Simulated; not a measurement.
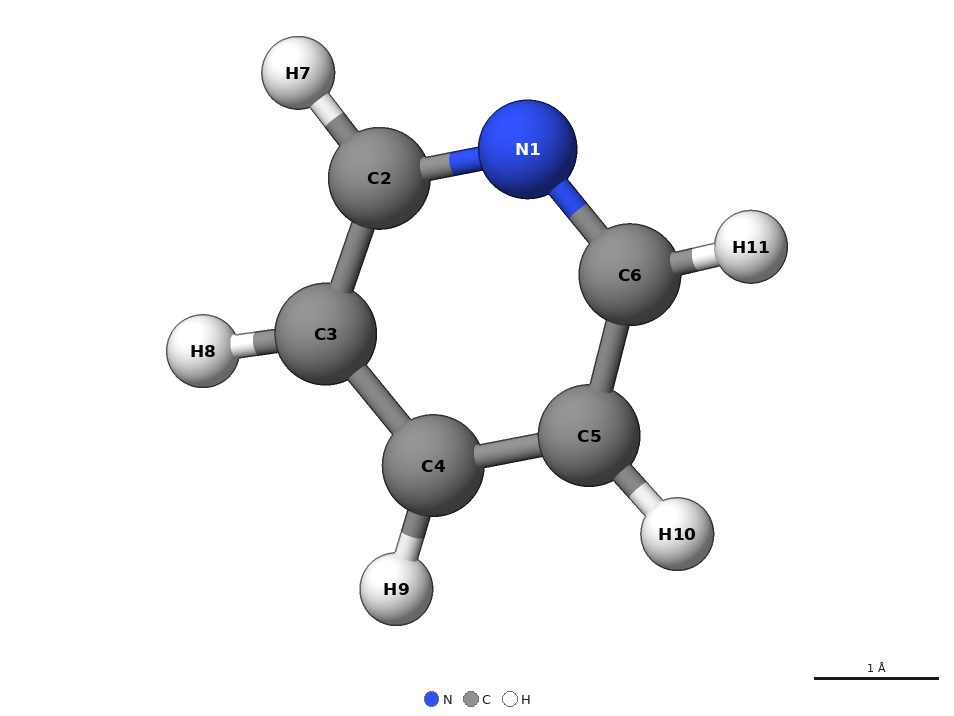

Charge +1, doublet. Geometry: a fixed input geometry, not necessarily a minimum. Basis: def2-SVP. Computed at fixed atoms with the program. R, U and RO name restricted, unrestricted and restricted open-shell orbitals; core potentials come with def2 and Stuttgart sets past Kr, some runs use density fitting (about 1 meV), and each entry rests on the lowest determinant that the runs found.

```xyz
11
charge 1, multiplicity 2
N     0.2296    0.3416   -1.3325
C     0.7132    1.0787   -0.3514
C     0.5076    0.7896    0.9910
C    -0.2380   -0.3338    1.3136
C    -0.7467   -1.1110    0.2844
C    -0.4829   -0.7244   -1.0230
H     1.2942    1.9480   -0.6383
H     0.9223    1.4291    1.7579
H    -0.4211   -0.5977    2.3476
H    -1.3329   -1.9971    0.4853
H    -0.8702   -1.3065   -1.8517
```

Give total energies (hartree), correlation energies and ⟨S²⟩ of the determinant for U-MP2 (6 frozen); UHF.

| method | energy (Eh) | correlation (mEh) | ⟨S²⟩ |
| --- | --- | --- | --- |
| UHF | -246.2059 | – | 1.16 |
| U-MP2 (6 frozen) | -246.9404 | -734.5 | 1.16 |
